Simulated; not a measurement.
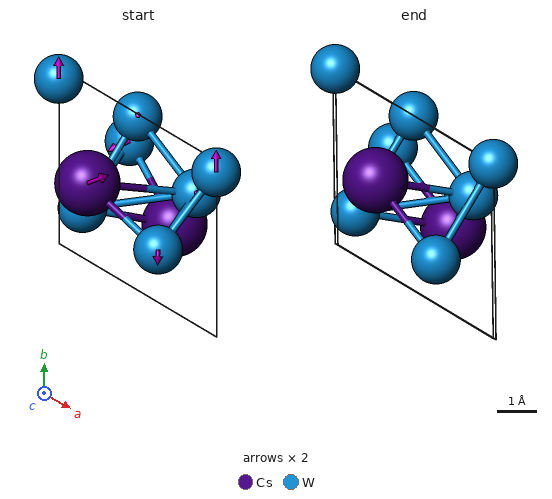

The structure of solid CsW$_{3}$ (a generated structure, set up in P1) (coarse preliminary run) before (left) and after (right) a relaxation, at one scale. The purple arrows give the displacements (the part carried along by the change of the cell is left out), 2 times their true length.

The picture is a ball-and-stick view of the cell of the calculation, reduced to other axes, seen along the c axis. Lengths and directions refer to the drawn axes.

The calculation used DFT PBE, scalar-relativistic, plane waves, PAW.

Input
```yaml
crystal:
  lattice:
    - [-3.3440883254, -0.0523023866, -3.3407321909]
    - [-3.386236476, -3.3845840369, -0.010154236]
    - [-6.6547288073, 3.2769941282, 3.359586734]
  atoms:
    - { symbol: Cs, position: [0.2587793934, 0.1794310833, 0.2454437233] }
    - { symbol: Cs, position: [0.7663389853, 0.7321576757, 0.7392216527] }
    - { symbol: W, position: [0.6709681951, 0.6283518493, 0.1171001277] }
    - { symbol: W, position: [0.1321042466, 0.1480790281, 0.6201865972] }
    - { symbol: W, position: [0.8771784994, 0.8695713856, 0.38246919] }
    - { symbol: W, position: [0.3713514139, 0.447105369, 0.8758833157] }
    - { symbol: W, position: [-0.0638756396, -0.0028841753, 0.0100110578] }
    - { symbol: W, position: [0.4871549059, 0.4981877842, 0.5096843356] }
basis:
  ecutwfc: 420
kpoints:
  mp_grid: { grid: [6, 6, 6] }
hamiltonian:
  xc: pbe
scf:
  occupations: { method: gaussian, width: 0.2 }
  lower_state_search: "off"
output:
  forces: true
  stress: true
  eigenvalues: true
relax:
  adjacent_minimum: "off"
  f_tol: 0.025
  max_steps: 60
  cell: { stress_tol: 0.25 }
```

Run as
```bash
dft run input.yaml --threads 1 --pin off --max-ram 2048MiB --backend cpu --events-out ev --progress --plain --runs-dir out
```

### What changed between the two?

The run was cut off at its time limit before the relaxation converged, so the last structure is only a point on the way. The energy falls by 146 meV per atom in 2 geometry steps. The largest force component goes from 2 to 0.089 eV/Å. Pressure: 6.96 GPa at the start and 0.96 GPa at the end. The atom that moves furthest relative to the cell is W6 (0.33 Å along [−1 −1 0]). Largest moves by element: W 0.33 Å, Cs 0.32 Å. Cell: a 4.712 → 4.744 Å (+0.7 %), b unchanged at 4.727 Å, c 8.143 → 8.235 Å (+1.1 %), α 106.4° → 106.9°, β 90.8° → 89.8°, γ 119.0° → 120.2°. Volume +0.5 %. Among the contacts that change: W6–W7 3.455 → 2.893 Å, Cs1–W3 3.364 → 2.897 Å, Cs2–W6 3.314 → 2.904 Å, W3–W7 2.487 → 2.873 Å. The space group stays P1 (No. 1). Cost: 5.2 min on 1 thread of Arm Neoverse V2, on a shared host, peak memory 0.99 GiB.
